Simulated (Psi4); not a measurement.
## Run report: WH₂S₂O₂, property calculation

WH₂S₂O₂, SMILES [OH][W]([OH])(=[S])=[S], computed with PBE0/def2-TZVPP, RKS, dispersion D4, core potentials def2 (Psi4 1.11).

The geometry was optimised with PBE0/def2-TZVP.

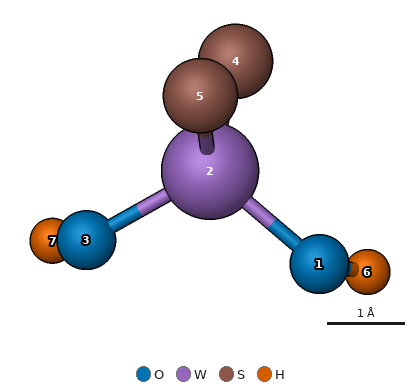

Figure 1. The input geometry (ball-and-stick view, seen at a tilt; atoms are numbered from 1 in the order of the input). Sticks mark near contacts.

**Key numbers**

```json
{"quantity": "outcome", "value": "converged"}
{"quantity": "total energy", "value": "−1014.991186 hartree"}
{"quantity": "dispersion energy", "value": "−0.007687 hartree"}
{"quantity": "basis functions", "value": "230"}
{"quantity": "HOMO", "value": "−7.24 eV"}
{"quantity": "LUMO", "value": "−2.63 eV"}
{"quantity": "dipole moment", "value": "3.51 D"}
{"quantity": "hardware", "value": "2 threads of AMD EPYC (Zen 3), 128 GiB of memory available, shared host"}
{"quantity": "wall time", "value": "27 s (CPU time 80 s)"}
{"quantity": "peak memory", "value": "2.3 GiB"}
```

**The input (input.in)**
```
memory 3300 MB

molecule molecule1 {
  0 1
  O
  W 1 r2
  O 2 r3 1 a3
  S 2 r4 3 a4 1 d4
  S 2 r5 3 a5 1 d5
  H 1 r6 2 a6 3 d6
  H 3 r7 2 a7 1 d7

  r2 = 1.871141
  r3 = 1.870969
  a3 = 110.26578
  r4 = 2.122634
  a4 = 109.7907
  d4 = 121.00019
  r5 = 2.125779
  a5 = 108.41458
  d5 = -118.63893
  r6 = 0.960959
  a6 = 122.81034
  d6 = 104.45563
  r7 = 0.960967
  a7 = 122.90035
  d7 = -103.22276
  symmetry c1
}

set globals {
  basis                def2-TZVPP
  scf_type             df
  dft_radial_points    99
  dft_spherical_points 590
}

e_tot, wfn = energy("pbe0-d4", return_wfn=True)
oeprop(wfn, "DIPOLE", "MULLIKEN_CHARGES", "LOWDIN_CHARGES", "WIBERG_LOWDIN_INDICES", title="PBE0-D4")
```

Launched with:
```bash
psi4 -n 2 input.in input.out
```

**What the program printed**
```
Psi4 1.11 release

   => Loading Basis Set <=

    Name: DEF2-TZVPP
    Role: ORBITAL
    Keyword: BASIS

    !!!  WARNING: ECP capability is in beta. Please check occupations closely.  !!!

   => PBE0-D4(BJ,EEQ)ATM: Empirical Dispersion <=

        a1 =       0.400856
        a2 =       5.029288
       alp =      16.000000
        s6 =       1.000000
        s8 =       1.200655
        s9 =       1.000000
        ga =       3.000000
        gc =       2.000000
        wf =       6.000000

         ---------------------------------------------------------
                                   SCF
                              RKS Reference
                        2 Threads,   3147 MiB Core
         ---------------------------------------------------------

  ==> Geometry <==

    Molecular point group: c1
    Full point group: C1

    Geometry (in Angstrom), charge = 0, multiplicity = 1:

       Center              X                  Y                   Z               Mass
    ------------   -----------------  -----------------  -----------------  -----------------
         O           -0.000995476692    -0.119635726797    -1.954458314650    15.994914619570
         W           -0.000995476692    -0.119635726797    -0.083317314650   183.950930920000
         O           -0.000995476692    -1.874784215458     0.564740384719    15.994914619570
         S           -1.712979906935     0.910873391545     0.632738106092    31.972071174400
         S            1.769178209158     0.845146233143     0.590935789563    31.972071174400
         H           -0.783082176298     0.081979617781    -2.475163458480     1.007825032230
         H           -0.786448321955    -2.300523854329     0.918671398972     1.007825032230

  Running in c1 symmetry.

  Rotational constants: A =      0.07942  B =      0.06038  C =      0.05214 [cm^-1]
  Rotational constants: A =   2381.03692  B =   1810.18734  C =   1563.06091 [MHz]
  Nuclear repulsion =  334.362718857158995

  Charge       = 0
  Multiplicity = 1
  Electrons    = 64
  Nalpha       = 32
  Nbeta        = 32

  ==> Algorithm <==

  SCF Algorithm Type is DF.
  DIIS enabled.
  MOM disabled.
  Fractional occupation disabled.
  Guess Type is SAD.
  Energy threshold   = 1.00e-06
  Density threshold  = 1.00e-06
  Integral threshold = 1.00e-12

  ==> Primary Basis <==

  Basis Set: DEF2-TZVPP
    Blend: DEF2-TZVPP
    Number of shells: 78
    Number of basis functions: 230
    Number of Cartesian functions: 269
    Spherical Harmonics?: true
    Max angular momentum: 4

  Core potential: DEF2-TZVPP
    Number of shells: 4
    Number of ECP primitives: 10
    Number of ECP core electrons: 60
    Max angular momentum: 3

  ==> DFT Potential <==

   => LibXC <=

    Version 7.1.2

   => Composite Functional: PBE0-D4BJEEQATM <=

    PBE0-d4bjeeqatm Hyb-GGA Exchange-Correlation Functional

    Deriv               =              1
    GGA                 =           TRUE
    Meta                =          FALSE

    Exchange Hybrid     =           TRUE
    MP2 Hybrid          =          FALSE

   => Exchange Functionals <=

    0.7500   Perdew, Burke & Ernzerhof

   => Exact (HF) Exchange <=

    0.2500               HF

   => Correlation Functionals <=

    1.0000   Perdew, Burke & Ernzerhof

   => LibXC Density Thresholds  <==

    XC_HYB_GGA_XC_PBEH:  1.00E-15

   => Molecular Quadrature <=

    Radial Scheme          =       TREUTLER
    Pruning Scheme         =           NONE
    Nuclear Scheme         =       TREUTLER

    Blocking Scheme        =         OCTREE
    BS radius alpha        =              1
    Pruning alpha          =              1
    Radial Points          =             99
    Spherical Points       =            590
    Total Points           =         389614
    Total Blocks           =           2872
    Max Points             =            256
    Max Functions          =            208
    Weights Tolerance      =       1.00E-15

   => Loading Basis Set <=

    Name: (DEF2-TZVPP AUX)
    Role: JKFIT
    Keyword: DF_BASIS_SCF

  ==> Integral Setup <==

  DFHelper Memory: AOs need 0.264 GiB; user supplied 0.615 GiB.
  SCF_SUBTYPE=INCORE selected. In-core MEM_DF algorithm will be used.
  Using in-core AOs.

  ==> MemDFJK: Density-Fitted J/K Matrices <==

    J tasked:                   Yes
    K tasked:                   Yes
    wK tasked:                   No
    Memory [MiB]:               630
    Algorithm:                 Core
    Schwarz Cutoff:           1E-12
    Mask sparsity (%):       7.9206
    Fitting Condition:        1E-10

   => Auxiliary Basis Set <=

  Basis Set: (DEF2-TZVPP AUX)
    Blend: DEF2-UNIVERSAL-JKFIT
    Number of shells: 183
    Number of basis functions: 673
    Number of Cartesian functions: 877
    Spherical Harmonics?: true
    Max angular momentum: 6

  Cached 100.0% of DFT collocation blocks in 1.690 [GiB].

  Minimum eigenvalue in the overlap matrix is 7.6862516998E-04.
  Reciprocal condition number of the overlap matrix is 1.3460613038E-04.
    Using symmetric orthogonalization.

  ==> Pre-Iterations <==

  SCF Guess: Superposition of Atomic Densities via on-the-fly atomic UHF (no occupation information).

   -------------------------
    Irrep   Nso     Nmo
   -------------------------
     A        230     230
   -------------------------
    Total     230     230
   -------------------------

  ==> Iterations <==

                           Total Energy        Delta E     RMS |[F,P]|

   @DF-RKS iter SAD: -1013.70936623117598   -1.01371e+03   0.00000e+00
   @DF-RKS iter   1: -1014.25348602271708   -5.44120e-01   6.04089e-03 ADIIS/DIIS
   @DF-RKS iter   2: -1009.06232513184898    5.19116e+00   1.60870e-02 ADIIS/DIIS
   @DF-RKS iter   3: -1014.78803102379118   -5.72571e+00   3.00478e-03 ADIIS/DIIS
   @DF-RKS iter   4: -1014.83405108422551   -4.60201e-02   2.46667e-03 ADIIS/DIIS
   @DF-RKS iter   5: -1014.98665234110479   -1.52601e-01   4.42894e-04 ADIIS/DIIS
   @DF-RKS iter   6: -1014.99080863315646   -4.15629e-03   1.24487e-04 ADIIS/DIIS
   @DF-RKS iter   7: -1014.99113656014310   -3.27927e-04   4.30934e-05 DIIS
   @DF-RKS iter   8: -1014.99118460717307   -4.80470e-05   5.86805e-06 DIIS
   @DF-RKS iter   9: -1014.99118497902668   -3.71854e-07   4.92776e-06 DIIS
   @DF-RKS iter  10: -1014.99118556923588   -5.90209e-07   1.67146e-06 DIIS
   @DF-RKS iter  11: -1014.99118564874811   -7.95122e-08   5.66152e-07 DIIS
  Energy and wave function converged.

  ==> Post-Iterations <==

   Electrons on quadrature grid:
      Ntotal   =   64.0000001689 ; deviation = 1.689e-07

    Orbital Energies [Eh]
    ---------------------

    Doubly Occupied:

       1A    -89.024538     2A    -89.011370     3A    -19.256268
       4A    -19.256260     5A     -8.005330     6A     -7.992229
       7A     -5.938620     8A     -5.938079     9A     -5.936798
      10A     -5.925203    11A     -5.924936    12A     -5.924031
      13A     -3.086389    14A     -1.728986    15A     -1.724580
      16A     -1.718015    17A     -1.053751    18A     -1.045803
      19A     -0.709879    20A     -0.689437    21A     -0.567009
      22A     -0.565407    23A     -0.440956    24A     -0.436277
      25A     -0.420941    26A     -0.382064    27A     -0.369652
      28A     -0.351655    29A     -0.325053    30A     -0.317621
      31A     -0.291405    32A     -0.266098

    Virtual:

      33A     -0.096555    34A     -0.083992    35A     -0.048864
      36A     -0.034996    37A     -0.033449    38A     -0.003971
      39A      0.040676    40A      0.084694    41A      0.112764
      42A      0.143189    43A      0.168761    44A      0.180199
      45A      0.199798    46A      0.206990    47A      0.222449
      48A      0.255064    49A      0.260922    50A      0.285090
      51A      0.285697    52A      0.286737    53A      0.301670
      54A      0.303756    55A      0.316911    56A      0.363413
      57A      0.364156    58A      0.392643    59A      0.405458
      60A      0.417359    61A      0.424992    62A      0.434721
      63A      0.456751    64A      0.457762    65A      0.504111
      66A      0.504544    67A      0.518119    68A      0.519997
      69A      0.576798    70A      0.582310    71A      0.582838
      72A      0.606805    73A      0.646242    74A      0.658712
      75A      0.659817    76A      0.718310    77A      0.767221
      78A      0.773265    79A      0.785895    80A      0.791270
      81A      0.834829    82A      0.837585    83A      0.861770
      84A      0.887122    85A      0.925527    86A      0.943751
      87A      0.944455    88A      1.027076    89A      1.033448
      90A      1.070767    91A      1.079666    92A      1.121476
      93A      1.188370    94A      1.226101    95A      1.229680
      96A      1.369763    97A      1.390511    98A      1.407762
      99A      1.458657   100A      1.462308   101A      1.472337
     102A      1.480481   103A      1.492622   104A      1.510115
     105A      1.513624   106A      1.524455   107A      1.548178
     108A      1.567252   109A      1.579318   110A      1.588374
     111A      1.592781   112A      1.623451   113A      1.630150
     114A      1.659720   115A      1.664675   116A      1.668655
     117A      1.695670   118A      1.698762   119A      1.778277
     120A      1.812005   121A      1.830368   122A      1.831710
     123A      1.844501   124A      1.850167   125A      1.854903
     126A      1.878328   127A      1.884086   128A      1.903230
     129A      1.911865   130A      1.934990   131A      1.977184
     132A      2.002780   133A      2.044417   134A      2.082567
     135A      2.084368   136A      2.109516   137A      2.156343
     138A      2.184070   139A      2.225989   140A      2.247878
     141A      2.264272   142A      2.295007   143A      2.325299
     144A      2.334471   145A      2.370629   146A      2.377363
     147A      2.414679   148A      2.440336   149A      2.608144
     150A      2.609522   151A      2.667912   152A      2.722098
     153A      2.746512   154A      2.753090   155A      2.791420
     156A      2.815019   157A      2.854370   158A      2.972578
     159A      2.978797   160A      3.021945   161A      3.056159
     162A      3.221237   163A      3.284571   164A      3.295525
     165A      3.310460   166A      3.330951   167A      3.340220
     168A      3.636234   169A      3.655177   170A      3.737046
     171A      3.852636   172A      3.862091   173A      3.924199
     174A      4.024628   175A      4.026995   176A      4.154545
     177A      4.198674   178A      4.271047   179A      4.282315
     180A      4.876337   181A      4.891602   182A      5.167130
     183A      5.170909   184A      5.231023   185A      5.244879
     186A      5.445752   187A      5.468589   188A      5.563407
     189A      5.596785   190A      6.381015   191A      6.393900
     192A      6.487970   193A      6.523577   194A      6.540451
     195A      6.580244   196A      6.587110   197A      6.596185
     198A      6.645586   199A      6.680575   200A      6.716546
     201A      6.727222   202A      6.751432   203A      6.752961
     204A      6.760441   205A      6.808343   206A      6.814810
     207A      6.847467   208A      6.873519   209A      6.875014
     210A      6.931265   211A      6.953659   212A      7.217312
     213A      7.220192   214A      7.377476   215A      7.381910
     216A      8.928432   217A      8.931212   218A      8.948382
     219A      8.949216   220A      9.155716   221A      9.346052
     222A     18.874643   223A     18.896046   224A     43.682028
     225A     43.685325   226A     45.581228   227A     45.978665
     228A     46.813092   229A     70.412781   230A    583.502467

    Final Occupation by Irrep:
              A
    DOCC [    32 ]
    NA   [    32 ]
    NB   [    32 ]

  @DF-RKS Final Energy: -1014.99118564874811

   => Energetics <=

    Nuclear Repulsion Energy =            334.3627188571589954
    One-Electron Energy =               -2088.4145009971825857
    Two-Electron Energy =                 797.0316178907826270
    DFT Exchange-Correlation Energy =     -57.9633345539201343
    Empirical Dispersion Energy =          -0.0076868455869941
    VV10 Nonlocal Energy =                  0.0000000000000000
    Total Energy =                      -1014.9911856487481145

Computation Completed

Properties will be evaluated at   0.000000,   0.000000,   0.000000 [a0]

Properties computed using the SCF density matrix

 Multipole Moments:

 ------------------------------------------------------------------------------------
     Multipole            Electronic (a.u.)      Nuclear  (a.u.)        Total (a.u.)
 ------------------------------------------------------------------------------------

 L = 1.  Multiply by 2.5417464519 to convert [e a0] to [Debye]
 Dipole X            :          0.3228143           -1.3232277           -1.0004134
 Dipole Y            :        -16.3648690           15.5855352           -0.7793338
 Dipole Z            :        -11.3918603           10.8434458           -0.5484144
 Magnitude           :                                                    1.3816464

 ------------------------------------------------------------------------------------

	total time  =         24 seconds =       0.40 minutes

Properties will be evaluated at   0.000000,   0.000000,   0.000000 [a0]

Properties computed using the PBE0-D4 density matrix

 Multipole Moments:

 ------------------------------------------------------------------------------------
     Multipole            Electronic (a.u.)      Nuclear  (a.u.)        Total (a.u.)
 ------------------------------------------------------------------------------------

 L = 1.  Multiply by 2.5417464519 to convert [e a0] to [Debye]
 Dipole X            :          0.3228143           -1.3232277           -1.0004134
 Dipole Y            :        -16.3648690           15.5855352           -0.7793338
 Dipole Z            :        -11.3918603           10.8434458           -0.5484144
 Magnitude           :                                                    1.3816464

 ------------------------------------------------------------------------------------
  Mulliken Charges: (a.u.)
   Center  Symbol    Alpha    Beta     Spin     Total
       1     O     4.19031  4.19031  0.00000 -0.38063
       2     W     6.62700  6.62700  0.00000  0.74601
       3     O     4.19013  4.19013  0.00000 -0.38025
       4     S     8.10970  8.10970  0.00000 -0.21940
       5     S     8.11383  8.11383  0.00000 -0.22766
       6     H     0.38445  0.38445  0.00000  0.23110
       7     H     0.38459  0.38459  0.00000  0.23083

   Total alpha = 32.00000, Total beta = 32.00000, Total charge =  0.00000

  Lowdin Charges: (a.u.)
   Center  Symbol    Alpha    Beta     Spin     Total
       1     O     3.91717  3.91717  0.00000  0.16567
       2     W     7.27719  7.27719  0.00000 -0.55437
       3     O     3.91701  3.91701  0.00000  0.16598
       4     S     7.88068  7.88068  0.00000  0.23863
       5     S     7.87880  7.87880  0.00000  0.24240
       6     H     0.56458  0.56458  0.00000 -0.12915
       7     H     0.56458  0.56458  0.00000 -0.12916

  Total alpha = 32.00000, Total beta = 32.00000, Total charge =  0.00000

  Wiberg Bond Indices using Orthogonal Lowdin Orbitals:

  Irrep: 1 Size: 7 x 7

                 1                   2                   3                   4                   5

    1     0.00000000000000     1.58976158076347     0.05068717195317     0.08203239578133     0.10061381441026
    2     1.58976158076347     0.00000000000000     1.59034305927075     2.88699985206743     2.86956586662954
    3     0.05068717195317     1.59034305927075     0.00000000000000     0.08233686556334     0.10032043313735
    4     0.08203239578133     2.88699985206743     0.08233686556334     0.00000000000000     0.26136690427176
    5     0.10061381441026     2.86956586662954     0.10032043313735     0.26136690427176     0.00000000000000
    6     1.42250651421735     0.17762346916423     0.00521544058678     0.01768517946510     0.01258366877727
    7     0.00523063591501     0.17755301130403     1.42249402815482     0.01758063954121     0.01261564793929

                 6                   7

    1     1.42250651421735     0.00523063591501
    2     0.17762346916423     0.17755301130403
    3     0.00521544058678     1.42249402815482
    4     0.01768517946510     0.01758063954121
    5     0.01258366877727     0.01261564793929
    6     0.00000000000000     0.00058373369653
    7     0.00058373369653     0.00000000000000

  Atomic Valences:

 #  #
 Irrep: 1
      1:    3.250832113040593
      2:    9.291846839199444
      3:    3.251396998666209
      4:    3.348001836690171
      5:    3.357066335165467
      6:    1.636198005907253
      7:    1.636057696550890

    Psi4 run time: 0:00:24.50
```

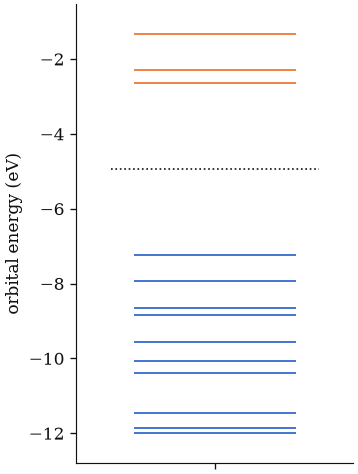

Figure 2. Orbital energies near the frontier; the dotted line parts filled from empty levels, and levels within 0.02 eV of each other stand side by side. Highest filled −7.24 eV, lowest empty −2.63 eV, 4.61 eV apart.

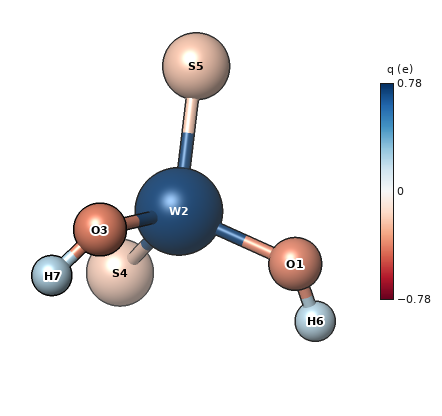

Figure 3. Mulliken charges, as the colour of each atom (ball-and-stick view, seen at a tilt; atoms are numbered from 1 in the order of the input). By element: O −0.38, W +0.75, S −0.23 to −0.22 and H +0.23 e.
